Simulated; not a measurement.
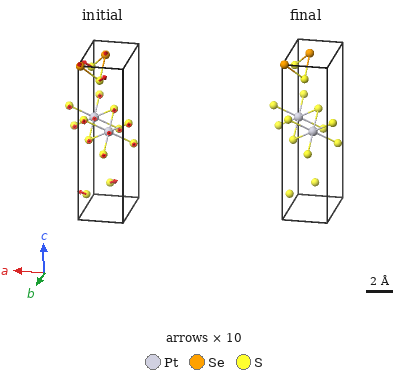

The structure of a crystal of PtSeS4 (a generated structure, set up in P1) before (left) and after (right) a relaxation, at one scale. The red arrows give the displacements (the part carried along by the change of the cell is left out), 10 times their true length.

A ball-and-stick model of the cell of the calculation, seen from a free direction.

All numbers below come from DFT PBE, scalar-relativistic, plane waves, PAW.

Input file:
```yaml
crystal:
  lattice:
    - [3.6458212108, 0.0, 0.0]
    - [0.0013030834, 6.2460167699, 0.0]
    - [0.0027444671, 0.4373748789, 13.1319560559]
  atoms:
    - { symbol: Pt, position: [0.9877481884, 0.0158683597, 0.5037835029] }
    - { symbol: Pt, position: [0.4879774334, 0.5158583739, 0.5037792438] }
    - { symbol: Se, position: [0.9551475084, 0.9840367779, 0.9959904896] }
    - { symbol: Se, position: [0.569593214, 0.4840275728, 0.9964697618] }
    - { symbol: S, position: [0.4876848123, 0.8562894744, 0.4121845862] }
    - { symbol: S, position: [0.9882868982, 0.356313104, 0.4121800517] }
    - { symbol: S, position: [0.5841331248, 0.8201575055, 0.8832618753] }
    - { symbol: S, position: [0.9399515876, 0.3205247136, 0.8834574517] }
    - { symbol: S, position: [0.9396311189, 0.6482843114, 0.1092025918] }
    - { symbol: S, position: [0.584392721, 0.1478776219, 0.1089694211] }
    - { symbol: S, position: [0.9882194205, 0.6753956649, 0.5953588612] }
    - { symbol: S, position: [0.4872339724, 0.1753665201, 0.595362163] }
basis:
  ecutwfc: 420
kpoints:
  mp_grid: { grid: [8, 6, 2] }
hamiltonian:
  xc: pbe
scf:
  occupations: { method: gaussian, width: 0.02 }
output:
  forces: true
  stress: true
  eigenvalues: true
relax:
  adjacent_minimum: "off"
  f_tol: 0.01
  max_steps: 80
  cell: { stress_tol: 0.05 }
```

Launched with:
```bash
dft run input.yaml --threads 1 --pin off --max-ram 2560MiB --backend cpu --events-out ev --progress --plain --runs-dir out
```

Q: Summarise the run.

A: The run was cut off at its time limit before the program reported convergence, but its last step already meets the force threshold: the largest component is 0.0036 eV/Å against 0.01 eV/Å. The pressure is within 0.02 GPa of its target. After 4 geometry steps the energy has fallen by 1.6 meV per atom. The largest force component goes from 0.11 to 0.0036 eV/Å. Pressure: −0.05 GPa at the start and −0.02 GPa at the end. The largest moves relative to the cell, 0.10 Å, are those of S7 and S8. S8 goes roughly along [3 1 1]. Largest moves by element: S 0.10 Å, Se 0.05 Å, Pt 0.05 Å. The drawn cell changes at constant volume: a 3.646 → 3.633 Å (−0.4 %), b 6.246 → 6.223 Å (−0.4 %), c 13.139 → 13.237 Å (+0.7 %), α 88.1° → 88.4°. Some distances before and after: Se3–S10 2.275 → 2.304 Å, Se3–S7 2.275 → 2.302 Å, Se3–S8 2.530 → 2.541 Å, Pt1–S12 2.418 → 2.413 Å. Bond angles that change, for instance: S7–Se3–S10 107.1° → 103.4°, S8–Se3–S9 177.5° → 179.6°, S7–Se4–S10 177.6° → 179.6°. The space group stays P1 (No. 1). The run took 6 min on 1 thread of Intel(R) Xeon(R) Platinum 8488C (Sapphire Rapids), with other jobs on the host, peak memory 1 GiB.

Limits of the set-up: without a dispersion correction the spacing of layers or molecules that only dispersion holds together is unreliable.
